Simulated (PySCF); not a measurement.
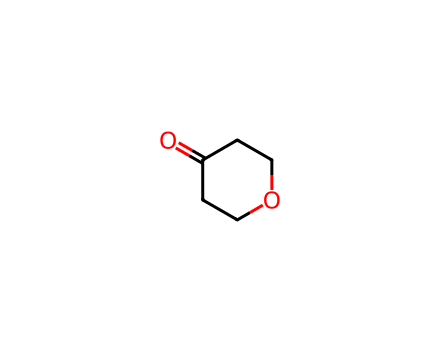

Source: calculation with PySCF.

**Transcribe the drawing into SMILES.**

O=C1CCOCC1

**What is the molecular formula?**

C5H8O2.

**An optimisation with PBE0-D3(BJ)/def2-SVP gave a structure of which point group?**

Cs.

The PBE0-D3(BJ)/def2-SVP geometry optimisation behind this (15 atoms in its input) needed 34 s on one thread (processor not recorded).
